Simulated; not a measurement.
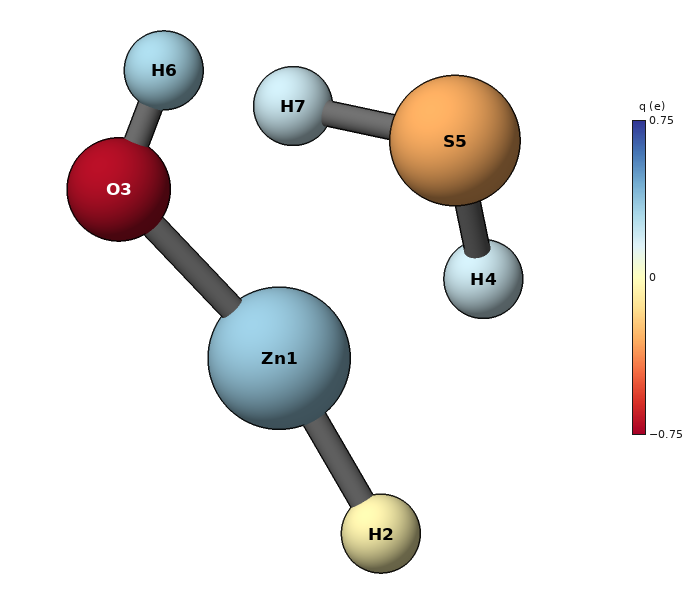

Atoms are coloured by their Mulliken charges. The computed structure is the end point of a PBE0-D4/def2-TZVP optimisation. Level of theory: RKS PBE0-D4/def2-TZVP.

**Which atom carries the highest charge (most positive or least negative)?**

Zn1 (0.35 e).

**And the lowest?**

O3 (−0.70 e).

List the Mulliken charges.

```csv
atom,value (e)
Zn1,0.35
H2,−0.05
O3,−0.70
H4,0.20
S5,−0.30
H6,0.30
H7,0.20
```

Mulliken values depend strongly on the basis set and can even reverse the polarity of a bond.

A run of the PBE0-D4/def2-TZVP calculation behind this (7 atoms in its input) took 73 s (wall time) on 4 threads of Arm Neoverse V1. The host was shared, so the time is rough. The program was a development build.
